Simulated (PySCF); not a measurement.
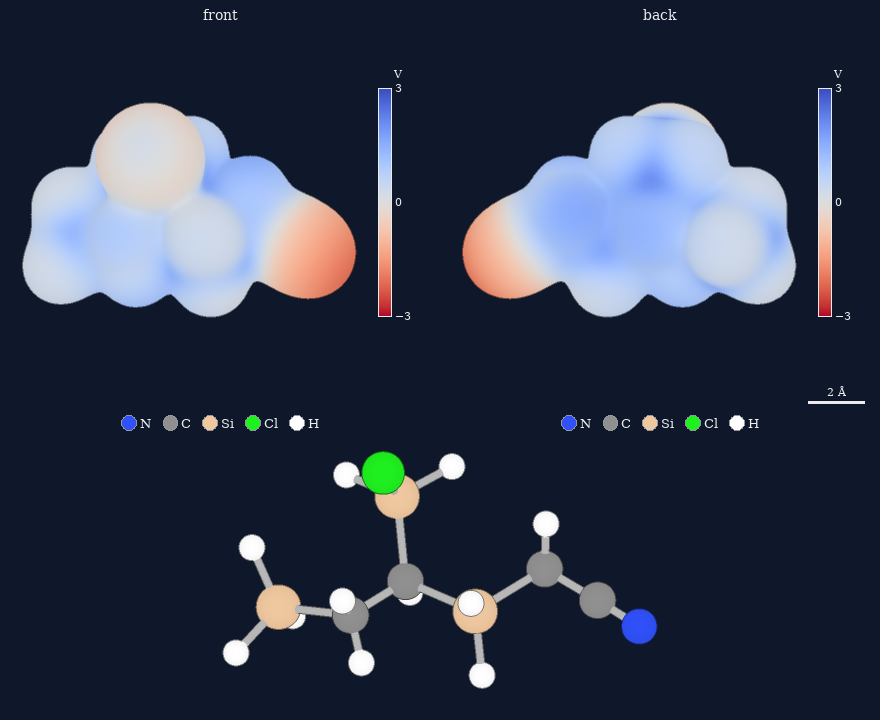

The picture shows: C$_{4}$H$_{12}$ClNSi$_{3}$. The molecular electrostatic potential painted on the density surface at 0.002 e/bohr³, seen from the front and from behind; the colour scale runs from red (negative) to blue (positive). The bare structure is drawn below in the same view.

Geometry: GFN2-xTB.

Level of theory: PBE0/pcSseg-1, SCF density, gas phase, non-relativistic (PySCF 2.14.0).

```xyz
21

N     5.0396    0.2124    0.5228
C     3.9822    0.5104    0.2014
C     2.6518    0.8518   -0.1800
Si    1.4083   -0.3103    0.7058
C    -0.3045   -0.1584   -0.1292
C    -1.2825   -1.0747    0.6243
Si   -2.9362   -1.4268   -0.2535
Si   -0.9314    1.6354   -0.2862
Cl   -1.2545    2.3652    1.5633
H     2.5659    0.7672   -1.2640
H     2.4665    1.8896    0.0980
H     1.8798   -1.6948    0.5771
H     1.3517    0.0679    2.1206
H    -0.2048   -0.5429   -1.1503
H    -1.4783   -0.6513    1.6114
H    -0.7922   -2.0348    0.8098
H    -2.6583   -1.7666   -1.6522
H    -3.8155   -0.2572   -0.2051
H    -3.5876   -2.5514    0.4198
H    -2.1813    1.7106   -1.0382
H     0.0725    2.4760   -0.9415
```

Question: Which sites attract a positive test charge, and which a negative one?

Answer: A positive charge is drawn to the negative regions and a negative charge to the positive ones. The most negative region (about −1.9 V) lies over N1, the most positive (about +1.8 V) over Si8. N1 is a likely acceptor of a hydrogen bond.

Question: How polar is the molecule by this calculation?

Answer: Its dipole moment is 4.36 D.

Time and hardware: the PBE0/pcSseg-1 NMR shielding run behind this (21 atoms in its input) took 79 s on one thread of Arm Neoverse V1, with a peak memory of 1.1 GiB. The host was shared with other jobs.
